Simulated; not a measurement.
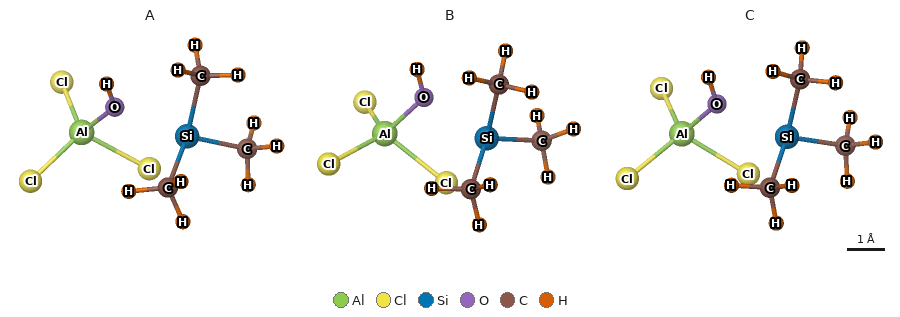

3 geometries from one constrained relaxation of C₃H₁₀AlCl₃OSi, in shuffled order. Style: ball-and-stick. Shown at a tilt.

The reaction that was planned forms Al1–O6, Cl2–Si5 and breaks Al1–Cl2, Si5–O6 (atoms numbered from 1 in input order).

These are results of an electronic-structure code, RKS PBE0-D4/def2-SVP, not measurements. Settings: held fixed: the distance between atoms 1 (Al) and 6 (O), the distance between atoms 2 (Cl) and 5 (Si), the distance between atoms 1 (Al) and 2 (Cl), the distance between atoms 5 (Si) and 6 (O), counting from 1; force threshold 0.04 eV/Å; at most 150 steps.

Put them in the order of the run, from the start to the converged end.

A, C, B. They are steps 0, 8, 16, at +0.204 eV, +0.039 eV relative to the last. After 16 geometry steps the energy has fallen by 0.204 eV. Largest force component left free by the constraints: 0.97 eV/Å at the start, 0.013 eV/Å at the end. The largest moves after the best rigid fit, 0.76 Å, are those of Cl and H atoms. Largest moves by element: H 0.76 Å, Cl 0.75 Å, O 0.58 Å, C 0.39 Å, Al 0.12 Å, Si 0.07 Å. Near-neighbour distances that change, for instance: Al–Cl 2.056 → 2.113 Å, C–Si 1.913 → 1.871 Å, C–Si 1.921 → 1.894 Å, C–H 1.085 → 1.101 Å. Among the angles between lasting bonds that change: C–Si–C 115.1° → 105.4°, C–Si–C 112.9° → 121.6°, Al–O–H 132.6° → 130.1°. Among other motions, torsion angles change about C–Si by about 25°. The run took about 40 s of wall time on a shared GPU.

Hardware used: one NVIDIA H100 GPU, with 4 threads of AMD EPYC 7R13. The host and GPU were shared with other jobs. The program was a development build.
